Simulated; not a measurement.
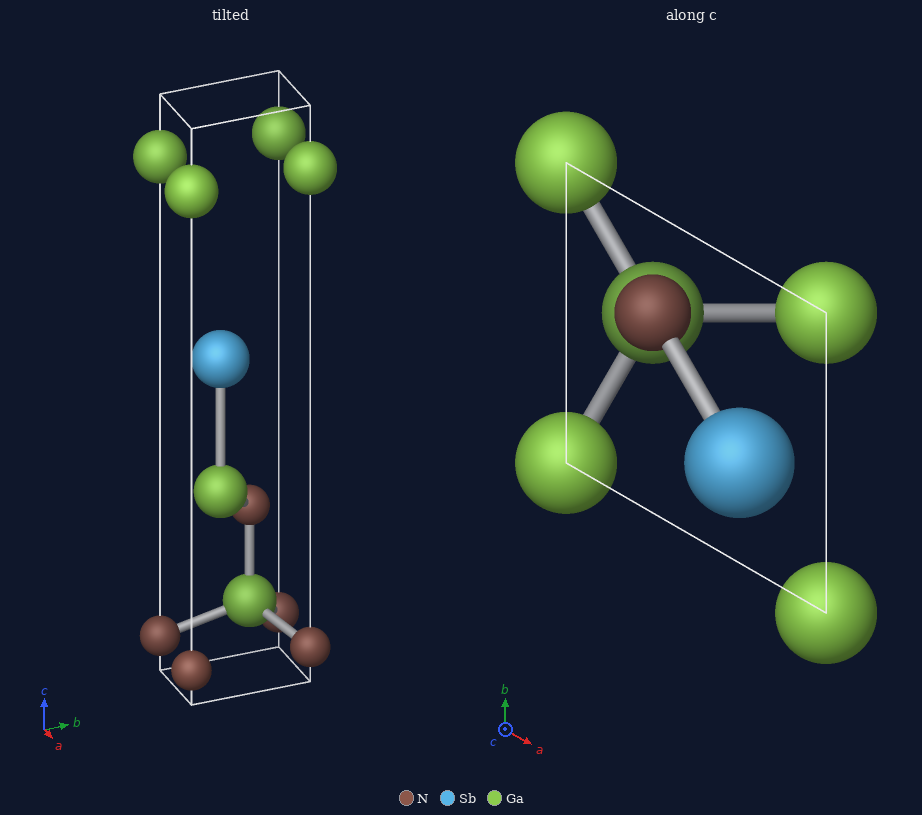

The figure gives a ball-and-stick picture of the atoms, viewed slightly off an axis and along the c axis. The conventional unit cell is outlined; an atom on or near a face, edge or corner is repeated at each equivalent position.

Ga₃SbN₂, space group P3m1 (No. 156), a = 3.160 Å, b = 3.160 Å, c = 11.794 Å, α = 90.00°, β = 90.00°, γ = 120.00°. The structure comes from a structure type filled with these elements by a generator (whether the compound takes this form wasn't checked). Earlier steps of the study, as a rule a relaxation of our own, may have changed the cell and positions, so they can lie some per cent off the listed ones. It was run through an electronic-structure code as a DFT input.

This one geometry was computed with an electronic-structure code (DFT, plane waves, PAW) at three levels of theory: PBE, r2SCAN and PBE with spin-orbit coupling. It was relaxed beforehand with r2SCAN.

> Which level gives the highest pressure at this volume, and what does that say about its equilibrium volume?

Highest: PBE (3.5 GPa) and PBE with spin-orbit coupling (3.5 GPa), which points to the largest equilibrium volume. Lowest, with the smallest volume: r2SCAN (0.0 GPa). Levels within 0.5 GPa of each other can't be told apart.

> How does the band gap change with the level of theory?

All levels give a metal, though semilocal functionals underestimate gaps and can close a small one.

> Collect the results in a table.

| level | cutoff (eV) | k-mesh of the run's cell | gap (eV) | pressure (GPa) |
| --- | --- | --- | --- | --- |
| PBE | 420 | 12×12×2 | metal | 3.5 |
| r2SCAN | 500 | 12×12×2 | metal | 0.0 |
| PBE with spin-orbit coupling | 420 | 12×12×2 | metal | 3.5 |

Gaps are taken on the k-mesh, the band path or extra points of each run.

Cost: 3 timed runs behind this (inputs of 6 atoms) took 9.8 to 43 s of wall time each, on 4 threads of Arm Neoverse V1. Among them: PBE band structure, 9.8 s; r2SCAN single point, 12 s. Launch command: `dft run input.yaml --threads 4 --pin off --max-ram 6451MiB --backend cpu --events-out ev --progress --plain --runs-dir out`. This isn't a like-for-like benchmark. The hosts were shared with other jobs. The program was a development build.
